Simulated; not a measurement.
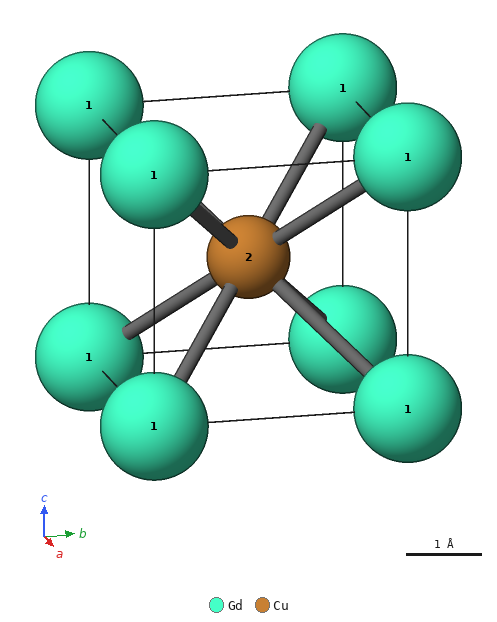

*The structure as given in the input (ball-and-stick view of the cell of the calculation, seen slightly off an axis; atoms are numbered from 1 in the order of the input).*

# GdCu: density-of-states calculation (part 1 of 2)

- system: GdCu (2 atoms in the cell)
- method: DFT PBEsol+U by linear response, scalar-relativistic, plane waves, PAW, spin-polarised

It belongs to a series of runs on one base structure; here: U by linear-response. Figures and captions count atoms from 1; the log counts them from 0 in places.

The input:
```yaml
crystal:
  lattice:
    - [3.5020015762, 0.0, 0.0]
    - [0.0, 3.5020015762, 0.0]
    - [0.0, 0.0, 3.5020015762]
  atoms:
    - { symbol: Gd, position: [0.0, 0.0, 0.0], spin: 7.0 }
    - { symbol: Cu, position: [0.5, 0.5, 0.5] }
basis:
  ecutwfc: 420
  ecutrho_ratio: 4
kpoints:
  mp_grid: { grid: [8, 8, 8] }
hamiltonian:
  xc: pbesol
  hubbard:
    sites: [{ species: Gd, l: f, u_eff: linear-response, starting_u: 6.0 }]
    lr: { qmesh: [2, 2, 2] }
scf:
  occupations: { method: gaussian, width: 0.05 }
output:
  forces: true
  stress: true
  eigenvalues: true
  populations: true
  hubbard: { sites: [{ species: Gd, l: f }] }
  dos: { projected: true, de: 0.02 }
  write_density: true
  write_potential: true
  elf: true
  volumetric_format: npy
magnetization:
  spin_polarized: true
checkpoint:
  read: start.run
  write: ck
  compress: false
  write_wavefunctions: false
  write_every: 100000
```

Hardware: 4 threads of Arm Neoverse V1, 24 GiB of memory available, shared host.

Command:
```bash
dft run input.yaml --threads 4 --pin off --max-ram 6144MiB --backend cpu --events-out ev --progress --plain --runs-dir out
```

The program's output:
```
Warning: output.stress: scf.convergence.dr2_threshold = 1e-7 eV (the SCF's general default) is looser than the 2e-10 eV advised for a printed stress (1e-10 eV for each atom of the cell: 2). What an SCF threshold leaves in a stress goes as its square root, and in the free energy as the threshold itself, and one threshold admits the most on a small cell: of the crystals measured, under no hybrid functional and no lock of the moments, on runs that ended without the residual-converged pass, on stresses that held no estimate of that error, the worst erred by over 100 MPa in a component at 1e-7 eV an atom and by under 5 at 1e-10. Set scf.convergence.dr2_threshold to 2e-10 eV or tighter. The threshold is an SCF's pass mark: one that does not reach it within its budget of iterations ends unconverged, or closes short of it on a stop that the run arms, and scf.convergence.dr2_threshold's page says what that costs each kind of run
Warning: checkpoint.read: hamiltonian.xc differs: saved pbe, current pbesol; the SCF iterates under this deck's functional from the saved state
Warning: checkpoint.read: the saved state's DFT+U term is not this run's: `term`: saved at its own U and V, current at U and V computed by this input's settings. As far as this difference goes, the run starts from the state. It converges under its own deck, and can end on the saved state's solution where another lies lower in energy: compare its result with that of a run that reads no state
Gd: projections on atomic orbitals take those of the free atom [Kr 4d10] 4f7 5s2 5p6 5d1 6s2, of charge +0.00 (hamiltonian.pseudopotentials.projection_atoms); the dataset's partial waves leave at most 2.5e-4 of an orbital's norm unspanned inside its sphere
Cu: projections on atomic orbitals take those of the free atom [Ne] 3s2 3p6 3d10 4s1, of charge +0.00 (hamiltonian.pseudopotentials.projection_atoms); the dataset's partial waves leave at most 2.0e-6 of an orbital's norm unspanned inside its sphere
Engine: dft, aarch64-unknown-linux-gnu
Pseudopotentials: kind: paw
Pseudopotential: Gd, paw, valence charge 18, recommended cutoff 420 eV (normal), Gd.paw
Pseudopotential: Cu, paw, valence charge 19, recommended cutoff 420 eV (normal), Cu.paw
Functional definition: PBEsol
  exchange = pbesol_x
  correlation = pbesol_c
davidson cushion auto → off  (block headroom 5 ≥ Hubbard manifold empty extent 4; pin scf.eigensolver.cushion to override)
LR-U cycle 1: input U_eff = [6.000] eV
Crystal: 2 atoms, lattice volume = 42.949 Å³
Basis set: ecut = 420 eV, 847 PW (Γ), exchange–correlation on 48×48×48 points (8 copies of the dense FFT grid, shifted against one another)
Bands: 27, of which v1, the nominal top of the filled ones, is band 19 counted from 1 (18 counted from 0)
Symmetry: 48 space group operations
Space group: Pm-3m (ITA 221), of the structure as read, at distance tolerance 3.5e-5 Å
Magnetic group: BNS 221.92 (UNI 1594), of the structure as read, at distance tolerance 3.5e-5 Å
k-points: 35 of 512
Non-local potential: Gd, projectors of the file, l = 0: 3, l = 1: 2, l = 2: 2, l = 3: 3
Non-local potential: Cu, projectors of the file, l = 0: 3, l = 1: 2, l = 2: 3, l = 3: 1
PAW form: soft (Blöchl's): semilocal exchange-correlation on the pseudo side does not see the compensation charge
PAW frozen core: Gd, regenerated for the run's functional, and the local potential with it (the file was generated under x = pbe(κ = 0.804, μ = 0.2195149727645171), c = pbe(β = 0.06672455060314922))
PAW frozen core: Cu, regenerated for the run's functional, and the local potential with it (the file was generated under x = pbe(κ = 0.804, μ = 0.2195149727645171), c = pbe(β = 0.06672455060314922))
PAW one-centre angular grid: Gd, 590 points (default); XC on 64 Gauss nodes
PAW one-centre angular grid: Cu, 590 points (default); XC on 64 Gauss nodes
Initial density: read from a saved state, or passed on in memory by an earlier SCF of this step, an earlier step, the calling program or the single point that the run made first
Starting moments: Σ|m| = 7 μB on 1 of 2 sites; this step starts from the density that it was given
Initial wavefunctions: pseudopotential atomic-orbital guess
Functional: x = pbesol(κ = 0.804, μ = 0.12345679012345678), c = pbesol(β = 0.046)
iter 1 solved again at ethr=1.09e-4 eV; its pass at ethr=1.00e-1 eV (dr2=4.04e-2 eV) is discarded
SCF iter   1: F=—  HF=-15816.941560 eV  |F-HF|=—  |Δ(HF+E_count)|=         —  Δρ=6.40e-3 (↑6.40e-3 ↓5.88e-3)  dr2=4.17e-2  dr2_m=4.86e-5  M=7.236 μB ∫|m|=7.274 μB  β_m=0.30  ethr=1.09e-4  ⟨swp⟩=6.2  Hψ=12702  notcnv=0
preconditioner: auto → Kerker (q_TF=auto, 2.661 Å⁻¹)  [metal: Δε(μ)=0.022 eV  Ē_g=11.507 eV  σ=0.050 eV  W_gap=0.24  n_scr=18 (ndim 8)  ℏωp=29.4 eV  f_vac=0.000  D(μ)=1.09/eV (n_scr^D=6)]
spin=Collinear: Kerker preconditioning applied to the charge; magnetization (m = ρ↑ − ρ↓) channel mixes plain (no charge-response kernel on spin).
iter 2 solved again at ethr=6.13e-6 eV; its pass at ethr=1.09e-4 eV (dr2=2.27e-3 eV) is discarded
SCF iter   2: F=—  HF=-15816.936154 eV  |F-HF|=—  |Δ(HF+E_count)|=   5.41e-3  Δρ=1.59e-3 (↑1.59e-3 ↓1.59e-3)  dr2=2.46e-3  dr2_m=9.22e-6  M=7.239 μB ∫|m|=7.272 μB  β_m=0.27  ethr=6.13e-6  ⟨swp⟩=3.4  Hψ=7447  notcnv=0  defer=1
SCF iter   3: F=—  HF=-15816.935262 eV  |F-HF|=—  |Δ(HF+E_count)|=   8.92e-4  Δρ=5.24e-4 (↑5.24e-4 ↓4.85e-4)  dr2=3.10e-4  dr2_m=7.31e-6  M=7.238 μB ∫|m|=7.272 μB  β_m=0.49  ethr=6.13e-6  ⟨swp⟩=3.3  Hψ=3721  notcnv=0  defer=1
SCF iter   4: F=—  HF=-15816.935156 eV  |F-HF|=—  |Δ(HF+E_count)|=   1.06e-4  Δρ=1.64e-4 (↑1.38e-4 ↓1.64e-4)  dr2=3.42e-5  dr2_m=3.03e-7  M=7.238 μB ∫|m|=7.271 μB  β_m=0.68  ethr=8.39e-7  ⟨swp⟩=3.0  Hψ=3643  notcnv=0  defer=1
SCF iter   5: F=—  HF=-15816.935173 eV  |F-HF|=—  |Δ(HF+E_count)|=   1.72e-5  Δρ=2.15e-4 (↑2.15e-4 ↓2.13e-4)  dr2=4.64e-5  dr2_m=1.05e-7  M=7.238 μB ∫|m|=7.271 μB  β_m=0.84  ethr=9.24e-8  ⟨swp⟩=4.0  Hψ=4337  notcnv=0
SCF iter   6: F=—  HF=-15816.935170 eV  |F-HF|=—  |Δ(HF+E_count)|=   3.68e-6  Δρ=7.41e-5 (↑7.41e-5 ↓7.06e-5)  dr2=5.15e-6  dr2_m=6.66e-9  M=7.237 μB ∫|m|=7.271 μB  β_m=0.86  ethr=9.24e-8  ⟨swp⟩=2.2  Hψ=3206  notcnv=0
SCF iter   7: F=—  HF=-15816.935170 eV  |F-HF|=—  |Δ(HF+E_count)|=   3.98e-8  Δρ=6.10e-6 (↑6.10e-6 ↓5.58e-6)  dr2=5.23e-8  dr2_m=6.94e-10  M=7.237 μB ∫|m|=7.271 μB  β_m=0.93  ethr=1.39e-8  ⟨swp⟩=3.4  Hψ=3689  notcnv=0
SCF iter   8: F=—  HF=-15816.935170 eV  |F-HF|=—  |Δ(HF+E_count)|=   2.65e-8  Δρ=3.62e-6 (↑3.07e-6 ↓3.62e-6)  dr2=8.98e-9  dr2_m=8.40e-10  M=7.237 μB ∫|m|=7.271 μB  β_m=0.81  ethr=1.41e-10  ⟨swp⟩=4.6  Hψ=5247  notcnv=0
SCF iter   9: F=—  HF=-15816.935170 eV  |F-HF|=—  |Δ(HF+E_count)|=  7.86e-10  Δρ=1.63e-6 (↑1.63e-6 ↓1.51e-6)  dr2=2.29e-9  dr2_m=3.78e-11  M=7.237 μB ∫|m|=7.271 μB  β_m=0.90  ethr=2.43e-11  ⟨swp⟩=3.5  Hψ=3772  notcnv=0
SCF iter  10: F=—  HF=-15816.935170 eV  |F-HF|=—  |Δ(HF+E_count)|=  3.22e-10  Δρ=3.88e-7 (↑3.88e-7 ↓3.70e-7)  dr2=1.45e-10  dr2_m=4.09e-12  M=7.237 μB ∫|m|=7.271 μB  β_m=0.95  ethr=6.19e-12  ⟨swp⟩=2.5  Hψ=3235  notcnv=0
SCF iter  11: F=—  HF=-15816.935170 eV  |F-HF|=—  |Δ(HF+E_count)|=  1.64e-11  Δρ=2.95e-7 (↑2.95e-7 ↓2.59e-7)  dr2=7.76e-11  dr2_m=3.62e-13  M=7.237 μB ∫|m|=7.271 μB  β_m=0.98  ethr=1.29e-12 (applied; sched 1.00e-12)  ⟨swp⟩=3.1  Hψ=3524  notcnv=0
SCF iter  12: F=—  HF=-15816.935170 eV  |F-HF|=—  |Δ(HF+E_count)|=  5.46e-12  Δρ=9.99e-8 (↑9.99e-8 ↓9.37e-8)  dr2=1.01e-11  dr2_m=1.21e-14  M=7.237 μB ∫|m|=7.271 μB  β_m=0.98  ethr=1.09e-12 (applied; sched 1.00e-12)  ⟨swp⟩=2.0  Hψ=3189  notcnv=0
SCF iter  13: F=-15816.935170 eV  HF=-15816.935170 eV  |F-HF|=1.82e-12  |Δ(HF+E_count)|=  5.46e-12  Δρ=1.98e-8 (↑1.92e-8 ↓1.98e-8)  dr2=3.39e-13  dr2_m=2.06e-15  M=7.237 μB ∫|m|=7.271 μB  ethr=1.09e-12 (applied; sched 1.00e-12)  ⟨swp⟩=2.0  Hψ=3189  notcnv=0
SCF 1 converged in 13 iterations: F = -15816.935170 eV  dr2 = 3.39e-13
  greatest PAW one-centre occupation: 1.000 electrons in one spin orbital (limit 2), on the Cu atom at site 1 (counted from 0), in its partial waves of l = 0
LR-U reference ψ shed before the perturbed-orbit SCFs — 0.02 GiB of wavefunction and exchange-operator storage released
NSCF: frozen V_eff on 35 k-points
NSCF: frozen V_eff on 150 k-points
DFPT response loops at q = (0, 0, -0.5) (fractional): preconditioner auto → Kerker (q_TF=auto, 2.661 Å⁻¹) (partly filled bands, converged f_vac=0.000); β = 1.00, the filter's whole step (`scf.mixing.beta` (0.30) is not read by the response loops under this deck's `scf.mixing.preconditioner`; to damp them name `kerker` or `kerker_dos`, under which they read `scf.mixing.beta`, and type it under 1.00, their step now; both keys bind the ground state too); Broyden in place of MSR1
NSCF: frozen V_eff on 150 k-points
DFPT response loops at q = (0, -0.5, -0.5) (fractional): mixed as the last ones told, above
NSCF: frozen V_eff on 35 k-points
DFPT response loops at q = (0, 0, 0) (fractional): mixed as the last ones told, above
NSCF: frozen V_eff on 70 k-points
DFPT response loops at q = (-0.5, -0.5, -0.5) (fractional): mixed as the last ones told, above
LR-U cycle 1: largest |computed − input| of the U and V asked for = 3.0990 eV
LR-U result after 1 cycle(s), on the 2×2×2 q mesh at shift [0, 0, 0]:
  orbit [0]: n₀ = 7.0151, χ₀ = -0.0087 eV⁻¹, χ = -0.0084 eV⁻¹, U = 2.901 eV (written back: yes)
  q = [0.0000, 0.0000, 0.0000], weight 0.1250: sites [0] shifted on 35 pairs of k-points with 27 bands, 7 passes, the loops' stops and last bands leave some 3.3e-7 eV⁻¹ in χ
  q = [0.0000, 0.0000, -0.5000], weight 0.3750: sites [0] shifted on 75 pairs of k-points with 27 bands, 6 passes, the loops' stops and last bands leave some 2.4e-7 eV⁻¹ in χ
  q = [0.0000, -0.5000, -0.5000], weight 0.3750: sites [0] shifted on 75 pairs of k-points with 27 bands, 6 passes, the loops' stops and last bands leave some 2.1e-7 eV⁻¹ in χ
  q = [-0.5000, -0.5000, -0.5000], weight 0.1250: sites [0] shifted on 35 pairs of k-points with 27 bands, 5 passes, the loops' stops and last bands leave some 3.2e-7 eV⁻¹ in χ
iter 1 solved again at ethr=1.59e-4 eV; its pass at ethr=3.10e-3 eV (dr2=5.89e-2 eV) is discarded
```

Run time: the run behind this (2 atoms in its input) took 29 s of wall time on 4 threads of Arm Neoverse V1. The machine was shared, and the program was a development build.
